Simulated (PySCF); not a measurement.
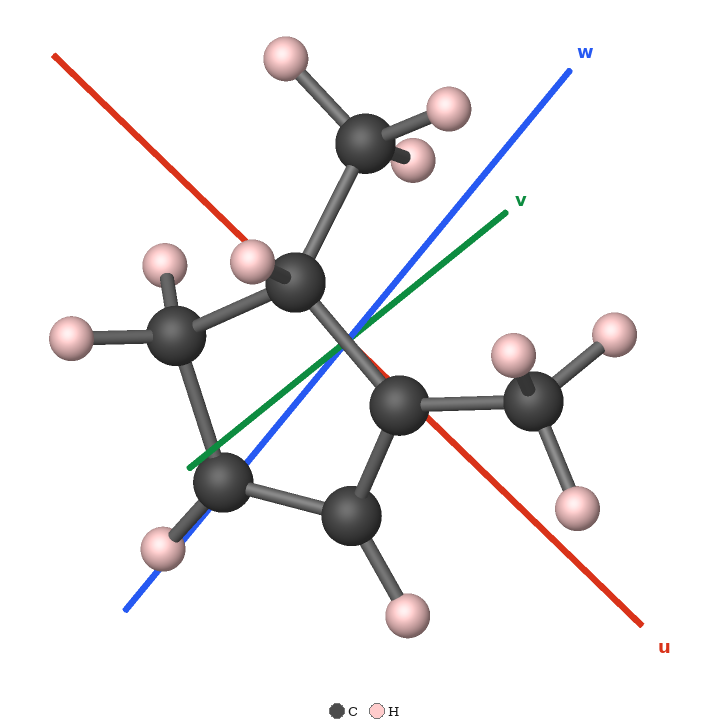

The lines u, v and w are the principal axes of the g tensor. Charge 0, doublet. Computed geometry: GFN2-xTB optimisation. No frequency run is at hand to confirm it as a minimum. Properties computed with UKS B3LYP, pcH-1 on C H, non-relativistic, mean-field spin-orbit, GIAO (PySCF 2.14.0).

> Along which axis does g lie farthest from the free-electron value?

Along w: the shift is 673 ppm.

Give the principal values and shifts.

| axis | g | shift (ppm) |
| --- | --- | --- |
| u | 2.00280 | 481 |
| v | 2.00216 | −163 |
| w | 2.00299 | 673 |

Timing: the PySCF run behind this (18 atoms in its input) took 68 s on one thread of Arm Neoverse V2, with a peak memory of 1 GiB. The host was shared, so the time is rough.
